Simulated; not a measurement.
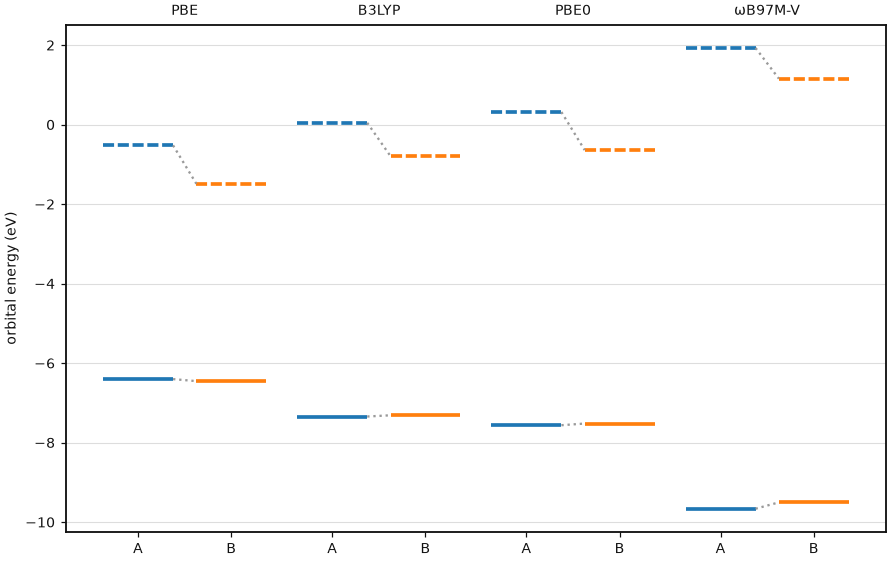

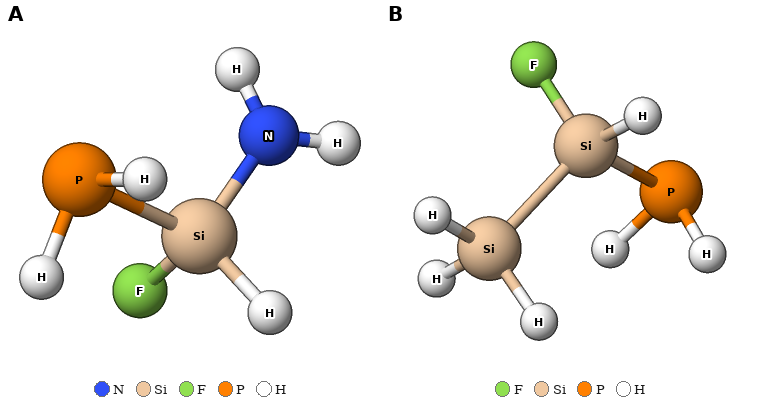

One change: A, SiPNH₅F (SMILES N[Si@H](F)P), becomes B, Si₂PH₆F (SMILES F[Si@@H]([SiH3])P). NH₂ on Si is replaced by SiH₃. HOMO (solid) and LUMO (dashed) computed in def2-TZVPP at PBE0-D4/def2-TZVP geometries, both minima by their frequencies, gas phase. Empty levels above zero depend strongly on the basis.

Q: What does the change do to HOMO and LUMO?

A: PBE: the HOMO falls by 0.05 eV, the LUMO falls by 0.97 eV, and the separation goes from 5.88 to 4.97 eV. B3LYP: the HOMO rises by 0.03 eV, the LUMO falls by 0.84 eV, and the separation goes from 7.39 to 6.52 eV. PBE0: the HOMO rises by 0.04 eV, the LUMO falls by 0.96 eV, and the separation goes from 7.88 to 6.88 eV. ωB97M-V: the HOMO rises by 0.16 eV, the LUMO falls by 0.77 eV, and the separation goes from 11.59 to 10.66 eV.

Q: Do the functionals agree on the effect?

A: Not on every direction; the HOMO shift lies between −0.05 and 0.16 eV and the LUMO shift between −0.97 and −0.77 eV, while the separations themselves differ by up to 5.7 eV between functionals.
